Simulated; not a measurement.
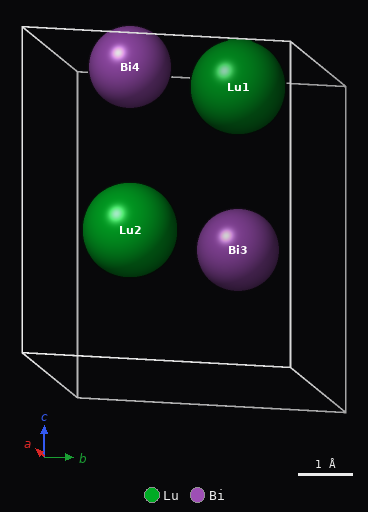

Starting structure of solid LuBi (built on the wurtzite type). Style: spheres-only. Shown: the cell of the calculation, from a free direction.

Level of theory: DFT, r2SCAN, plane waves, PAW.

The input:
```yaml
crystal:
  lattice:
    - [5.2992129468, 0.0, 0.0]
    - [-2.6496064734, 4.589253032, 0.0]
    - [0.0, 0.0, 6.1787553942]
  atoms:
    - { symbol: Lu, position: [0.3333333333, 0.6666666667, -0.0625052889] }
    - { symbol: Lu, position: [0.6666666667, 0.3333333333, 0.4374947111] }
    - { symbol: Bi, position: [0.3333333333, 0.6666666667, 0.4375052889] }
    - { symbol: Bi, position: [0.6666666667, 0.3333333333, 0.9375052889] }
kpoints:
  mp_grid: { grid: [6, 6, 4] }
hamiltonian:
  xc: r2scan
scf:
  occupations: { method: fermi_dirac, width: 0.02 }
relax:
  f_tol: 0.005
  cell: {}
```

Command:
```bash
dft run input.yaml --threads 2 --pin off --max-ram 2211MiB --backend cpu --events-out ev --progress --plain --runs-dir out
```

### Where does the relaxation end?

After 2 accepted moves (3 points after the start) the energy has fallen by 11.3 meV per cell of the calculation. All forces vanish by symmetry, so only the cell relaxes. Pressure: −1.02 GPa at the start and −0.03 GPa at the end. At 1 point the geometry stayed and the basis and grid were re-selected for the new cell (energy shift of 0.6 meV per cell of the calculation at most each time). No atom moves by more than 0.005 Å relative to the cell. The drawn cell changes as follows: a = b 5.299 → 5.256 Å (−0.8 %), c 6.179 → 6.140 Å (−0.6 %); the volume changes by −2.2 %. Among the contacts that change: Lu1–Bi4 3.060 → 3.035 Å, Lu1–Bi3 3.089 → 3.070 Å. The space group stays P6_3/mmc (No. 194).

Final geometry:

```xyz
4
Lattice="5.2562 0.0000 0.0000 -2.6281 4.5520 0.0000 0.0000 0.0000 6.1399" Properties=species:S:1:pos:R:3 pbc="T T T"
Lu    0.0000    3.0347    5.7561
Lu    2.6281    1.5173    2.6862
Bi    0.0000    3.0347    2.6862
Bi    2.6281    1.5173    5.7561
```

Run time: the r2SCAN relaxation behind this (4 atoms in its input) took 37 s (wall time) on 2 threads of Arm Neoverse V1, with a peak memory of 0.84 GiB. The host was shared, so the time is rough. The program was a development build.
